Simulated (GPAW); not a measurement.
# Work function of 1T-SiS2 monolayer at several levels

Aim: the work function of both faces of 1T-SiS2 monolayer, and its spread over functionals and bases. Where a layer proves gapped, the work function hangs on where the smearing puts the Fermi level, and the band edges take its place.

Method: GPAW, PAW setups; layer in a repeated cell with vacuum, relaxation of atoms and in-plane cell, in the first sound run; inputs show where later runs differ, in GPAW 26.7.0.

## Step 1: Starting point

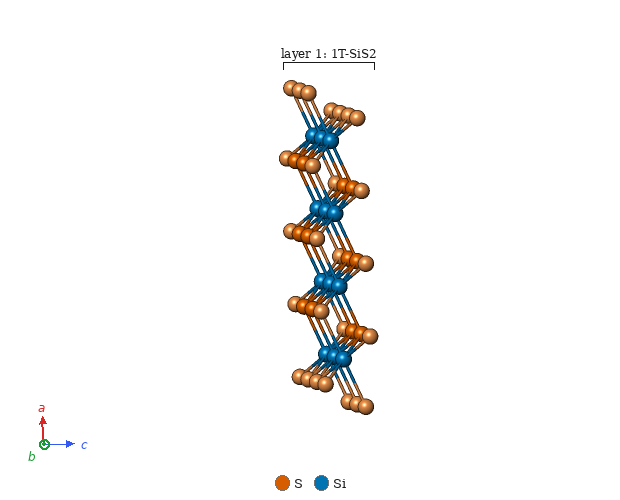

Start, viewed from the side, with the c axis across the page; sulfur orange, silicon blue. 3×2×1 cells are drawn. Some periodic images of atoms are drawn too.

The cell holds 3 atoms: 2 S and 1 Si. Cell: a = 3.300 Å, b = 3.300 Å, c = 17.789 Å, α = 90.0°, β = 90.0°, γ = 120.0°. Vacuum lies along c.

## Step 2: Relaxation

The atoms are relaxed first, since the surface dipole, and with it the work function, follows the positions of the outer layers.

File run.py:

```python
import json
import numpy as np
from ase import Atoms
from ase.filters import FrechetCellFilter
from ase.optimize import BFGS
from gpaw import GPAW, PW

slab = Atoms(
    ['S', 'Si', 'S'],
    positions=[
        [1.65000, 0.95263, 8.00000],
        [0.00000, 0.00000, 8.89443],
        [-0.00000, 1.90526, 9.78885]],
    cell=[[3.3, 0.0, 0.0], [-1.65, 2.85788, 0.0], [0.0, 0.0, 17.7889]],
    pbc=[True, True, True])

slab.calc = GPAW(mode=PW(600), xc='PBE', kpts={'size': (12, 12, 1), 'gamma': True},
                 occupations={'name': 'fermi-dirac', 'width': 0.05}, nbands='200%',
                 convergence={'density': 1e-05}, maxiter=200,
                 symmetry={'tolerance': 1e-3}, txt='slab.txt')
result = {}
# The in-plane cell is free; stress needs a cell that repeats along all three vectors
path = []
opt = BFGS(FrechetCellFilter(slab, mask=[1, 1, 0, 0, 0, 1]), maxstep=0.2)
opt.attach(lambda: path.append((slab.get_potential_energy(), slab.positions.tolist(), slab.get_forces().tolist())))
result['relaxed'] = bool(opt.run(fmax=0.02, steps=45))
result['path'] = path
result['cell'] = slab.cell.tolist()
print('in-plane lattice', slab.cell.cellpar().round(4)[[0, 1, 5]])
energy = slab.get_potential_energy()
fermi = slab.calc.get_fermi_level()
v = slab.calc.get_electrostatic_potential().mean((0, 1)) - fermi
n = slab.calc.get_pseudo_density().mean((0, 1))
L = slab.cell[2, 2]
z = np.arange(len(v)) * L / len(v)
low, high = slab.positions[:, 2].min(), slab.positions[:, 2].max()
below, above = np.interp([low - 5.8, high + 5.8], z, v)
slopes = [np.interp(x, z, np.gradient(v, z)) for x in (low - 5.8, high + 5.8)]
eps = np.array([[slab.calc.get_eigenvalues(k, s) for k in range(len(slab.calc.get_ibz_k_points()))]
                for s in range(slab.calc.get_number_of_spins())]) - fermi
top, bottom = eps[eps < 0].max(), eps[eps > 0].min()
dipole = slab.get_dipole_moment()[2]
print(f'energy {energy:.4f} eV, Fermi level {fermi:.4f} eV, dipole {dipole:.5f} e A')
print(f'potential 5.8 A off the faces, from the Fermi level: lower {below:.4f} eV, upper {above:.4f} eV')
print(f'slope of the potential there: lower {slopes[0]:.5f}, upper {slopes[1]:.5f} eV/A')
print(f'nearest levels on the mesh: {top:.4f} and {bottom:.4f} eV')
print('magnetic moment', round(slab.get_magnetic_moment(), 3))
result.update(energy=energy, fermi=fermi, dipole=dipole, below=below, above=above, slopes=slopes, edges=[top, bottom],
              z=z.tolist(), v=v.tolist(), n=n.tolist(), positions=slab.positions.tolist(),
              forces=slab.get_forces(apply_constraint=False).tolist(), moments=slab.get_magnetic_moments().tolist())
json.dump(result, open('result.json', 'w'))
```

Launch:

```sh
$ OMP_NUM_THREADS=1 OPENBLAS_NUM_THREADS=1 python run.py
```

What it wrote:

```text
Step          Energy          fmax
BFGS:    0      -12.247285        6.551306
BFGS:    1      -13.723337        4.416572
BFGS:    2      -14.832981        1.625741
BFGS:    3      -14.980095        0.984763
BFGS:    4      -15.043863        1.112632
BFGS:    5      -15.115371        0.991522
BFGS:    6      -15.184301        0.565638
BFGS:    7      -15.221482        0.249797
BFGS:    8      -15.225585        0.013315
in-plane lattice [  3.3025   3.3025 120.    ]
energy -15.2256 eV, Fermi level -1.9505 eV, dipole -0.00042 e A
potential 5.8 A off the faces, from the Fermi level: lower 5.7553 eV, upper 5.7569 eV
slope of the potential there: lower -0.00044, upper -0.00044 eV/A
nearest levels on the mesh: -0.7228 and 0.6721 eV
magnetic moment 0.0
```

It took 4.2 min on 1 thread of Arm Neoverse V1, shared host; peak memory 0.31 GiB.

Numbers from this step:

- dipole along the normal: -4.16e-4 e·Å
- levels nearest the Fermi level on the mesh: -0.7228, 0.6721 eV from the Fermi level

Electrostatic potential energy of an electron (without an applied field's), less the Fermi level, planar mean against z:

```tsv
z (Å)	electrostatic potential energy of an electron (without an applied field's), less the Fermi level, planar mean (eV)
0	5.76
1	5.76
2	5.76
3	5.75
4	5.75
5	5.74
6	5.40
7	-2.10
8	-8.95
9	-13.2
10	-14.1
11	1.57
12	5.58
13	5.75
14	5.76
15	5.76
16	5.76
17	5.76
```

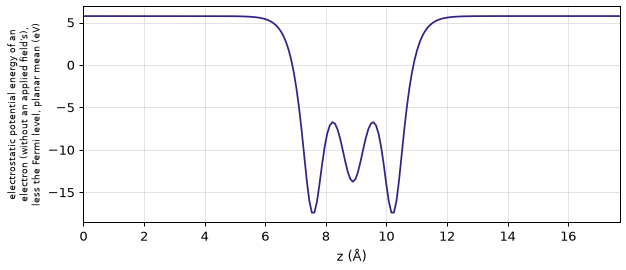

Electrostatic potential energy of an electron (without an applied field's), less the Fermi level, planar mean against z.

Pseudo valence density, planar mean against z:

```tsv
z (Å)	pseudo valence density, planar mean (e/Å³)
4	3.9e-5
5	8.6e-4
6	0.0201
7	0.304
8	0.487
9	0.244
10	0.464
11	0.200
12	0.0101
13	4.4e-4
14	2.0e-5
```

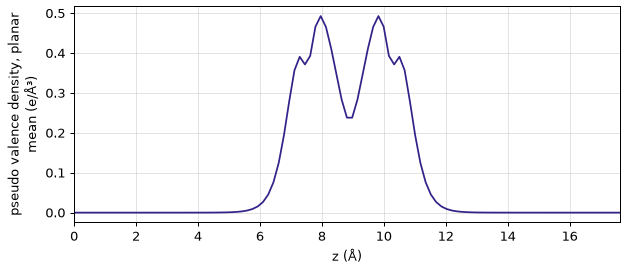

Pseudo valence density, planar mean, plotted against z.

The relaxation lowered the energy of the cell by 2.98 eV (energies extrapolated to zero smearing; the optimiser's log prints free energies). The largest force left on a free atom is 0.0041 eV/Å.

## Step 3: Plane waves, PBE

With the geometry fixed, the planar mean of the potential gives the vacuum level on each side.

This step: GPAW, PAW setups; slab in vacuum (GPAW 26.7.0).

The cell differs from the one that the last finished run ended in (c 17.789 → 18.654 Å).

run.py, as its differences from that of step 2:

```diff
@@ -3,4 +3,2 @@
 from ase import Atoms
-from ase.filters import FrechetCellFilter
-from ase.optimize import BFGS
 from gpaw import GPAW, PW
@@ -10,21 +8,14 @@
     positions=[
-        [1.65000, 0.95263, 8.00000],
-        [0.00000, 0.00000, 8.89443],
-        [-0.00000, 1.90526, 9.78885]],
-    cell=[[3.3, 0.0, 0.0], [-1.65, 2.85788, 0.0], [0.0, 0.0, 17.7889]],
-    pbc=[True, True, True])
+        [1.65126, 0.95336, 8.00000],
+        [-0.00000, -0.00000, 9.32675],
+        [-0.00000, 1.90672, 10.65349]],
+    cell=[[3.30252, -0.0, 0.0], [-1.65126, 2.86006, 0.0], [0.0, 0.0, 18.6535]],
+    pbc=[True, True, False])
 
-slab.calc = GPAW(mode=PW(600), xc='PBE', kpts={'size': (12, 12, 1), 'gamma': True},
+slab.calc = GPAW(mode=PW(400), xc='PBE', kpts={'size': (12, 12, 1), 'gamma': True},
                  occupations={'name': 'fermi-dirac', 'width': 0.05}, nbands='200%',
                  convergence={'density': 1e-05}, maxiter=200,
+                 poissonsolver={'dipolelayer': 'xy'},
                  symmetry={'tolerance': 1e-3}, txt='slab.txt')
 result = {}
-# The in-plane cell is free; stress needs a cell that repeats along all three vectors
-path = []
-opt = BFGS(FrechetCellFilter(slab, mask=[1, 1, 0, 0, 0, 1]), maxstep=0.2)
-opt.attach(lambda: path.append((slab.get_potential_energy(), slab.positions.tolist(), slab.get_forces().tolist())))
-result['relaxed'] = bool(opt.run(fmax=0.02, steps=45))
-result['path'] = path
-result['cell'] = slab.cell.tolist()
-print('in-plane lattice', slab.cell.cellpar().round(4)[[0, 1, 5]])
 energy = slab.get_potential_energy()
```

What it wrote:

```text
energy -15.2027 eV, Fermi level -2.1278 eV, dipole -0.00007 e A
potential 5.8 A off the faces, from the Fermi level: lower 5.7568 eV, upper 5.7580 eV
slope of the potential there: lower -0.00000, upper 0.00000 eV/A
nearest levels on the mesh: -0.7233 and 0.6727 eV
magnetic moment 0.0
```

Elapsed: 16 s, on 1 thread; peak memory 0.18 GiB.

This step gave:

```
dipole along the normal                    : -7.34e-5 e·Å
levels nearest the Fermi level on the mesh : -0.7233, 0.6727 eV from the Fermi level
upper work function                        : 5.758 eV
lower work function                        : 5.757 eV
upper ionisation energy                    : 6.481 eV
```

Table of electrostatic potential energy of an electron (without an applied field's), less the Fermi level, planar mean by z:

```tsv
z (Å)	electrostatic potential energy of an electron (without an applied field's), less the Fermi level, planar mean (eV)
0	5.76
1	5.76
2	5.76
3	5.76
4	5.76
5	5.75
6	5.67
7	3.62
8	-17.4
9	-10.2
10	-6.83
11	-8.38
12	5.04
13	5.73
14	5.76
15	5.76
16	5.76
17	5.76
18	5.76
```

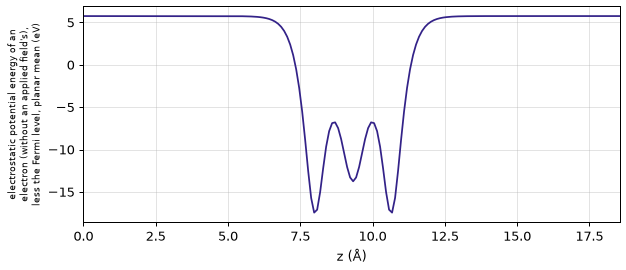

Electrostatic potential energy of an electron (without an applied field's), less the Fermi level, planar mean against z.

The pseudo valence density, planar mean by z:

```tsv
z (Å)	pseudo valence density, planar mean (e/Å³)
4	1.0e-5
6	0.00496
8	0.391
10	0.436
12	0.0399
14	7.8e-5
16	0
```

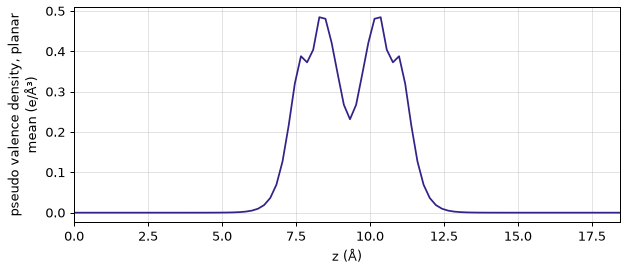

Pseudo valence density, planar mean, plotted against z.

The layer is gapped, so the Fermi level lies somewhere inside the gap, set by smearing and numerics, and these work functions are no property of the material; the band edges below the vacuum level are. The potential is flat to 4.5e-6 eV/Å where it is read, so the vacuum is wide enough.

## Step 4: Self-consistent run: xc = "RPBE"

The same geometry under RPBE, to see how far the functional moves the levels against the vacuum.

run.py, as its differences from that of step 3:

```diff
@@ -14,3 +14,3 @@
 
-slab.calc = GPAW(mode=PW(400), xc='PBE', kpts={'size': (12, 12, 1), 'gamma': True},
+slab.calc = GPAW(mode=PW(400), xc='RPBE', kpts={'size': (12, 12, 1), 'gamma': True},
                  occupations={'name': 'fermi-dirac', 'width': 0.05}, nbands='200%',
```

What it wrote:

```text
energy -14.2713 eV, Fermi level -2.0133 eV, dipole -0.00007 e A
potential 5.8 A off the faces, from the Fermi level: lower 5.6413 eV, upper 5.6425 eV
slope of the potential there: lower -0.00000, upper 0.00000 eV/A
nearest levels on the mesh: -0.7647 and 0.7141 eV
magnetic moment 0.0
```

Wall time 16 s (1 thread); peak memory 0.18 GiB.

This step gave:

- dipole along the normal: -7.33e-5 e·Å
- levels nearest the Fermi level on the mesh: -0.7647, 0.7141 eV from the Fermi level
- upper work function: 5.643 eV
- lower work function: 5.641 eV
- upper ionisation energy: 6.407 eV

The electrostatic potential energy of an electron (without an applied field's), less the Fermi level, planar mean by z:

```tsv
z (Å)	electrostatic potential energy of an electron (without an applied field's), less the Fermi level, planar mean (eV)
0	5.64
1	5.64
2	5.64
3	5.64
4	5.64
5	5.64
6	5.55
7	3.52
8	-17.5
9	-10.3
10	-6.94
11	-8.48
12	4.93
13	5.61
14	5.64
15	5.64
16	5.64
17	5.64
18	5.64
```

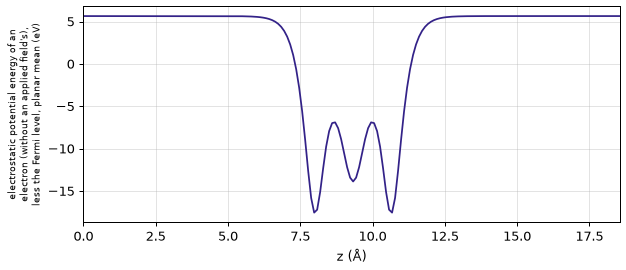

Electrostatic potential energy of an electron (without an applied field's), less the Fermi level, planar mean, plotted against z.

Pseudo valence density, planar mean against z:

```tsv
z (Å)	pseudo valence density, planar mean (e/Å³)
4	1.1e-5
5	2.4e-4
6	0.00494
7	0.114
8	0.391
9	0.311
10	0.437
11	0.383
12	0.0396
13	0.00177
14	8.4e-5
15	3.9e-6
```

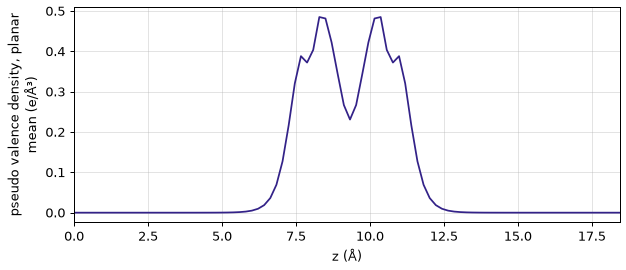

Pseudo valence density, planar mean against z.

Force by atom:

```tsv
atom	x (eV/Å)	y (eV/Å)	z (eV/Å)	size
S1	0.000	0.000	-0.119	0.119
Si2	0.000	0.000	0.000	0.000
S3	0.000	0.000	0.119	0.119
```

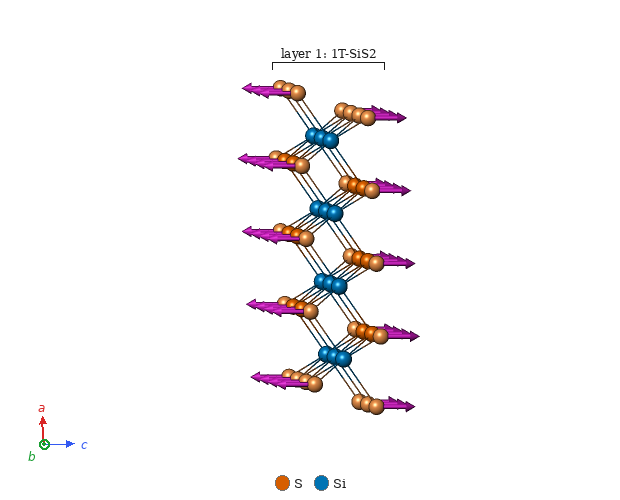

Force as arrows, the longest 0.119 eV/Å. 3×2×1 cells are drawn. Some periodic images of atoms are drawn too.

The highest filled level lies 0.765 eV under the Fermi level, so the ionisation energy from the upper face is 5.643 + 0.765 = 6.407 eV, against 6.481 eV in the base run.

## Step 5: Self-consistent run: xc = "vdW-DF2"

The same geometry under vdW-DF2, to see how far the functional moves the levels against the vacuum (the van der Waals functionals take revPBE setups).

run.py, as its differences from that of step 4:

```diff
@@ -14,3 +14,3 @@
 
-slab.calc = GPAW(mode=PW(400), xc='RPBE', kpts={'size': (12, 12, 1), 'gamma': True},
+slab.calc = GPAW(mode=PW(400), xc='vdW-DF2', kpts={'size': (12, 12, 1), 'gamma': True},
                  occupations={'name': 'fermi-dirac', 'width': 0.05}, nbands='200%',
```

What it wrote:

```text
energy -92.9815 eV, Fermi level -2.4041 eV, dipole -0.00007 e A
potential 5.8 A off the faces, from the Fermi level: lower 6.1224 eV, upper 6.1236 eV
slope of the potential there: lower -0.00001, upper 0.00001 eV/A
nearest levels on the mesh: -0.7759 and 0.7252 eV
magnetic moment 0.0
```

It took 25 s on 1 thread; peak memory 0.3 GiB.

Numbers from this step:

| Item | Value |
| --- | --- |
| dipole along the normal | -7.34e-5 e·Å |
| levels nearest the Fermi level on the mesh | -0.7759, 0.7252 eV from the Fermi level |
| upper work function | 6.124 eV |
| lower work function | 6.122 eV |
| upper ionisation energy | 6.900 eV |

Table of electrostatic potential energy of an electron (without an applied field's), less the Fermi level, planar mean by z:

```tsv
z (Å)	electrostatic potential energy of an electron (without an applied field's), less the Fermi level, planar mean (eV)
0	6.12
1	6.12
2	6.12
3	6.12
4	6.12
5	6.12
6	6.01
7	3.83
8	-17.3
9	-10.3
10	-6.84
11	-8.27
12	5.32
13	6.08
14	6.12
15	6.12
16	6.12
17	6.12
18	6.12
```

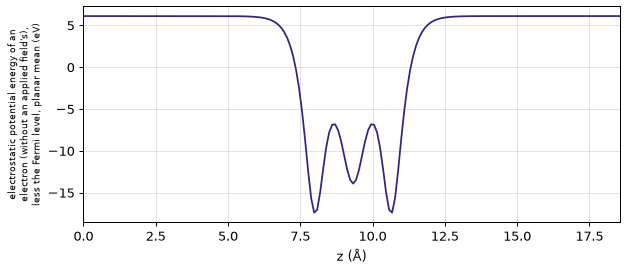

Electrostatic potential energy of an electron (without an applied field's), less the Fermi level, planar mean against z.

The highest filled level lies 0.776 eV under the Fermi level, so the ionisation energy from the upper face is 6.124 + 0.776 = 6.900 eV, against 6.481 eV in the base run.

## Step 6: OptPBE vdW: xc = "optPBE-vdW"

The same geometry under optPBE-vdW, to see how far the functional moves the levels against the vacuum (the van der Waals functionals take revPBE setups).

run.py, as its differences from that of step 5:

```diff
@@ -14,3 +14,3 @@
 
-slab.calc = GPAW(mode=PW(400), xc='vdW-DF2', kpts={'size': (12, 12, 1), 'gamma': True},
+slab.calc = GPAW(mode=PW(400), xc='optPBE-vdW', kpts={'size': (12, 12, 1), 'gamma': True},
                  occupations={'name': 'fermi-dirac', 'width': 0.05}, nbands='200%',
```

What it wrote:

```text
energy -31.3445 eV, Fermi level -2.2775 eV, dipole -0.00007 e A
potential 5.8 A off the faces, from the Fermi level: lower 5.9601 eV, upper 5.9613 eV
slope of the potential there: lower -0.00001, upper 0.00001 eV/A
nearest levels on the mesh: -0.7667 and 0.7161 eV
magnetic moment 0.0
```

Run time: 24 s. Hardware: 1 thread; peak memory 0.3 GiB.

Numbers from this step:

```
levels nearest the Fermi level on the mesh : -0.7667, 0.7161 eV from the Fermi level
upper work function                        : 5.961 eV
lower work function                        : 5.960 eV
upper ionisation energy                    : 6.728 eV
```

Electrostatic potential energy of an electron (without an applied field's), less the Fermi level, planar mean against z:

```tsv
z (Å)	electrostatic potential energy of an electron (without an applied field's), less the Fermi level, planar mean (eV)
0	5.96
2	5.96
4	5.96
6	5.85
8	-17.3
10	-6.84
12	5.19
14	5.96
16	5.96
18	5.96
```

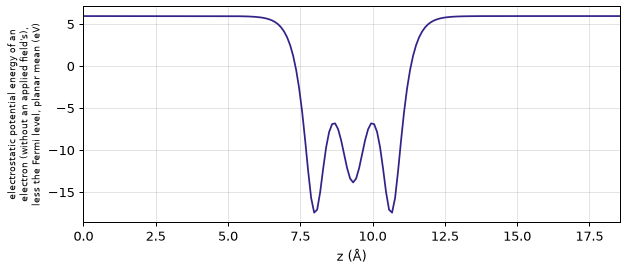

Electrostatic potential energy of an electron (without an applied field's), less the Fermi level, planar mean against z.

The highest filled level lies 0.767 eV under the Fermi level, so the ionisation energy from the upper face is 5.961 + 0.767 = 6.728 eV, against 6.481 eV in the base run.

## Step 7: Self-consistent run: xc = "revPBE"

The same geometry under revPBE, to see how far the functional moves the levels against the vacuum.

run.py, as its differences from that of step 6:

```diff
@@ -14,3 +14,3 @@
 
-slab.calc = GPAW(mode=PW(400), xc='optPBE-vdW', kpts={'size': (12, 12, 1), 'gamma': True},
+slab.calc = GPAW(mode=PW(400), xc='revPBE', kpts={'size': (12, 12, 1), 'gamma': True},
                  occupations={'name': 'fermi-dirac', 'width': 0.05}, nbands='200%',
```

What it wrote:

```text
energy -14.3802 eV, Fermi level -2.0232 eV, dipole -0.00007 e A
potential 5.8 A off the faces, from the Fermi level: lower 5.6442 eV, upper 5.6454 eV
slope of the potential there: lower -0.00000, upper 0.00000 eV/A
nearest levels on the mesh: -0.7552 and 0.7046 eV
magnetic moment 0.0
```

Run time: 16 s. Hardware: 1 thread; peak memory 0.18 GiB.

This step gave:

- levels nearest the Fermi level on the mesh: -0.7552, 0.7046 eV from the Fermi level
- upper work function: 5.645 eV
- lower work function: 5.644 eV
- upper ionisation energy: 6.401 eV

The highest filled level lies 0.755 eV under the Fermi level, so the ionisation energy from the upper face is 5.645 + 0.755 = 6.401 eV, against 6.481 eV in the base run.

## Step 8: Self-consistent run: xc = "LDA"

The same geometry under LDA, to see how far the functional moves the levels against the vacuum.

run.py, as its differences from that of step 7:

```diff
@@ -14,3 +14,3 @@
 
-slab.calc = GPAW(mode=PW(400), xc='revPBE', kpts={'size': (12, 12, 1), 'gamma': True},
+slab.calc = GPAW(mode=PW(400), xc='LDA', kpts={'size': (12, 12, 1), 'gamma': True},
                  occupations={'name': 'fermi-dirac', 'width': 0.05}, nbands='200%',
```

What it wrote:

```text
energy -17.0497 eV, Fermi level -2.3864 eV, dipole -0.00007 e A
potential 5.8 A off the faces, from the Fermi level: lower 6.0225 eV, upper 6.0237 eV
slope of the potential there: lower -0.00000, upper 0.00000 eV/A
nearest levels on the mesh: -0.6520 and 0.6013 eV
magnetic moment 0.0
```

Elapsed: 16 s, on 1 thread; peak memory 0.17 GiB.

This step gave:

* dipole along the normal: -7.35e-5 e·Å
* levels nearest the Fermi level on the mesh: -0.6520, 0.6013 eV from the Fermi level
* upper work function: 6.024 eV
* lower work function: 6.022 eV
* upper ionisation energy: 6.676 eV

The highest filled level lies 0.652 eV under the Fermi level, so the ionisation energy from the upper face is 6.024 + 0.652 = 6.676 eV, against 6.481 eV in the base run.

(Part 1 of 2 ends here.)

[Logs are printed without paths, hosts, clocks, repeated set-up lines and the standing remarks that a program may print on its own settings, such as how far it seeks lower states.]

[Hosts, paths, dates, database ids (printed as entryN), source tags and the programs' standing remarks are cut or masked in the printed files.]
